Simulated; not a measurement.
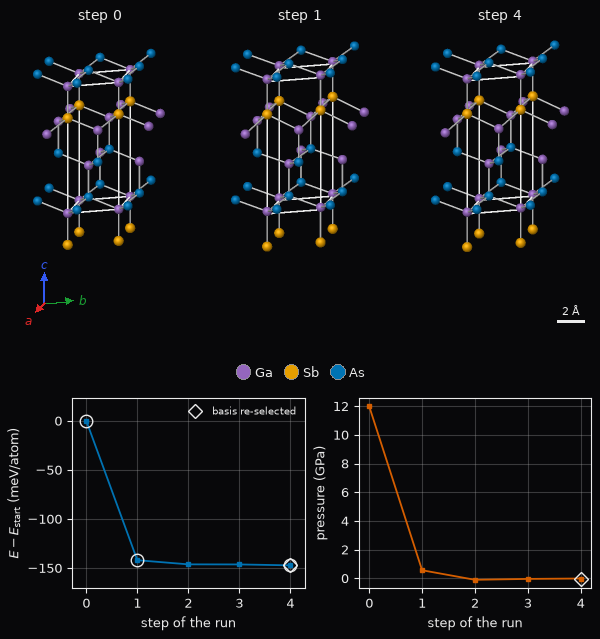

Frames of a relaxation of crystalline Ga3SbAs2 (a generated structure, set up in P3m1) (coarse preliminary run), marked on the history of the run. A ball-and-stick model of the cell of the calculation, seen slightly off an axis.

Level of theory: DFT PBE, scalar-relativistic, plane waves, PAW.

The input:
```yaml
crystal:
  lattice:
    - [3.97747317, 0.0, 0.0]
    - [-1.98873659, 3.44459281, 0.0]
    - [0.0, 0.0, 9.74277974]
  atoms:
    - { symbol: Ga, position: [0.0, 0.0, 0.0] }
    - { symbol: Ga, position: [0.33333333, 0.66666667, 0.66666667] }
    - { symbol: Ga, position: [0.66666667, 0.33333333, 0.33333333] }
    - { symbol: Sb, position: [0.0, 0.0, 0.75] }
    - { symbol: As, position: [0.33333333, 0.66666667, 0.41666667] }
    - { symbol: As, position: [0.66666667, 0.33333333, 0.08333333] }
basis:
  ecutwfc: 420
kpoints:
  mp_grid: { grid: [6, 6, 2] }
hamiltonian:
  xc: pbe
scf:
  occupations: { method: gaussian, width: 0.1 }
  lower_state_search: "off"
output:
  forces: true
  stress: true
  eigenvalues: true
relax:
  adjacent_minimum: "off"
  f_tol: 0.04
  max_steps: 70
  cell: { stress_tol: 0.4 }
```

Launched with:
```bash
dft run input.yaml --threads 1 --pin off --max-ram 2560MiB --backend cpu --events-out ev --progress --plain --runs-dir out
```

Question: What happens along the run?

Answer: The largest move relative to the cell is that of Ga2, 0.15 Å along −c. Largest moves by element: Ga 0.15 Å, As 0.07 Å, Sb 0.01 Å. The volume changes by +16.1 %, with a = b 3.977 → 4.181 Å (+5.1 %), c 9.743 → 10.238 Å (+5.1 %). Some distances before and after: Ga1–Sb4 2.436 → 2.689 Å, Ga2–Sb4 2.436 → 2.616 Å, Ga1–As6 2.436 → 2.538 Å, Ga3–As6 2.436 → 2.495 Å. Among the angles between lasting bonds that change: Sb4–Ga2–Sb4 109.5° → 106.1°, Ga2–Sb4–Ga2 109.5° → 106.1°, Ga1–Sb4–Ga2 109.5° → 112.6°. The space group stays P3m1 (No. 156). The energy falls by 147 meV per atom in 3 accepted moves (4 points after the start). The largest force component goes from 1.6 to 0.018 eV/Å. The pressure goes from 11.98 to −0.01 GPa. The SCF was repeated once at an unchanged geometry on a basis and grid sized afresh for the cell, which shifted the energy by 0.9 meV per atom at most. Energy changes below include the shifts from bases selected anew. From step 0 to 1: Ga atoms move most (0.19 Å), volume +14.8 %, energy −142 meV per atom. From step 1 to 4: As5 moves most (0.06 Å), volume +1.2 %, energy −5.3 meV per atom.

| step | E − E(0), meV/atom | largest force component, eV/Å | pressure, GPa | volume, Å³/atom | note |
| --- | --- | --- | --- | --- | --- |
| 0 | 0.00 | 1.5805 | 11.98 | 22.247 |  |
| 1 | -141.97 | 0.3353 | 0.56 | 25.538 |  |
| 2 | -146.21 | 0.0604 | -0.10 | 25.864 |  |
| 3 | -146.29 | 0.0184 | -0.04 | 25.832 |  |
| 4 | -147.23 | 0.0185 | -0.01 | 25.832 | same geometry, new basis |

Timing: a run of the PBE cell relaxation behind this (6 atoms in its input) took 62 s of wall time on one thread of Arm Neoverse V1, with a peak memory of 0.42 GiB. The host was shared, so the time is rough. The program was a development build.
